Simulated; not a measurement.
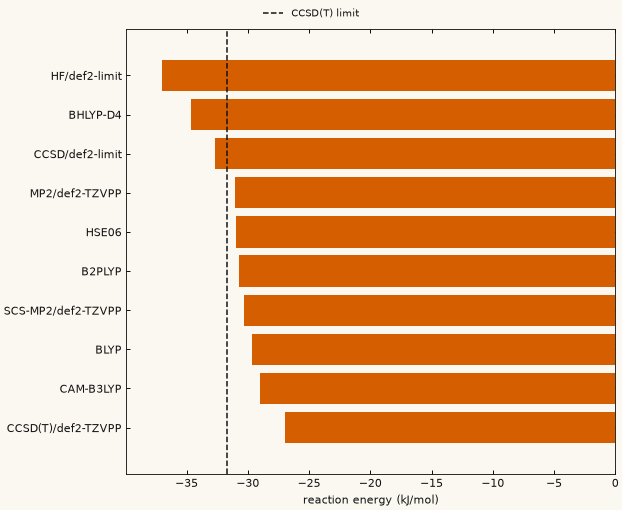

Electronic reaction energy of GeH₃SF ([F][GeH2][SH]) + HI (I) → GeH₂IF ([F][GeH2][I]) + H₂S (S) (SMILES in brackets) at several levels (functionals in def2-TZVPP unless a basis is named), isolated molecules at PBE0-D4 triple-zeta geometries, minima by their frequencies, no zero-point or thermal terms. The line is frozen-core CCSD(T) at the basis limit (MP2 extrapolated from triple and quadruple zeta, plus CCSD(T) less MP2 in a smaller set). B2PLYP holds a correlation term that converges slowly with the basis, so part of the distance to the limit is basis error. No dispersion term is added to HSE06, B2PLYP, BLYP and CAM-B3LYP. The distance of MP2/def2-TZVPP, SCS-MP2/def2-TZVPP and CCSD(T)/def2-TZVPP to the limit includes basis error. Core potentials past Kr. The limit lies 4.7 kJ/mol from CCSD(T)/def2-TZVPP, so the line itself is uncertain by a part of that.

### Which level comes closest to the line (CCSD(T) limit), and which misses most?

Closest MP2/def2-TZVPP (−31.1 kJ/mol), against −31.7 kJ/mol; farthest HF/def2-limit (−37.0 kJ/mol).

### Give the values.

| level | kJ/mol | less CCSD(T) limit |
| --- | --- | --- |
| HF/def2-limit | −37.0 | −5.3 |
| BHLYP-D4 | −34.6 | −2.9 |
| CCSD/def2-limit | −32.7 | −0.9 |
| MP2/def2-TZVPP | −31.1 | 0.6 |
| HSE06 | −31.0 | 0.7 |
| B2PLYP | −30.7 | 1.0 |
| SCS-MP2/def2-TZVPP | −30.3 | 1.4 |
| BLYP | −29.7 | 2.0 |
| CAM-B3LYP | −29.0 | 2.7 |
| CCSD(T)/def2-TZVPP | −27.0 | 4.7 |
| CCSD(T) limit | −31.7 | 0.0 |

Caveats: no scalar relativity up to krypton; outer-core shells are correlated without core-valence functions, which makes the correlated values less sure; spin-orbit coupling is left out, and with I it can shift these values.
